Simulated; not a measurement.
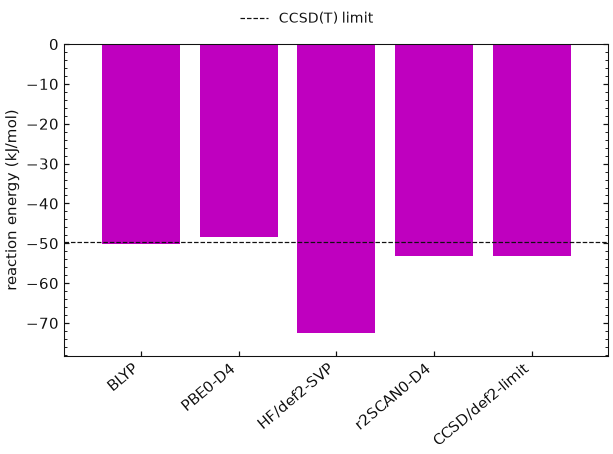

Electronic reaction energy of BBr₃ (BrB(Br)Br) + GaH₂OCl ([OH][GaH][Cl]) → BHBr₂ (BrBBr) + GaHOBrCl ([OH][Ga]([Cl])[Br]) (SMILES in brackets) at several levels (functionals in def2-TZVPP unless a basis is named), isolated molecules at PBE0-D4 triple-zeta geometries, minima by their frequencies, no zero-point or thermal terms. The line is frozen-core CCSD(T) at the basis limit (MP2 extrapolated from triple and quadruple zeta, plus CCSD(T) less MP2 in a smaller set). No dispersion term is added to BLYP. The distance of HF/def2-SVP to the limit includes basis error.

### What do zero-point energy and temperature add?

Zero-point change 4.9 kJ/mol; at 298.15 K and 1 bar the CCSD(T) limit plus thermal terms gives an enthalpy of reaction of −44.2 and a free energy of −48.4 kJ/mol (harmonic PBE0-D4 modes, ideal gas).

### Give the values.

```
          level  kJ/mol  less CCSD(T) limit
           BLYP   −50.3                −0.7
        PBE0-D4   −48.3                 1.3
    HF/def2-SVP   −72.5               −22.9
     r2SCAN0-D4   −53.3                −3.7
CCSD/def2-limit   −53.2                −3.6
  CCSD(T) limit   −49.6                 0.0
```

Known limits of this run: no scalar relativity up to krypton; outer-core shells are correlated without core-valence functions, which makes the correlated values less sure.
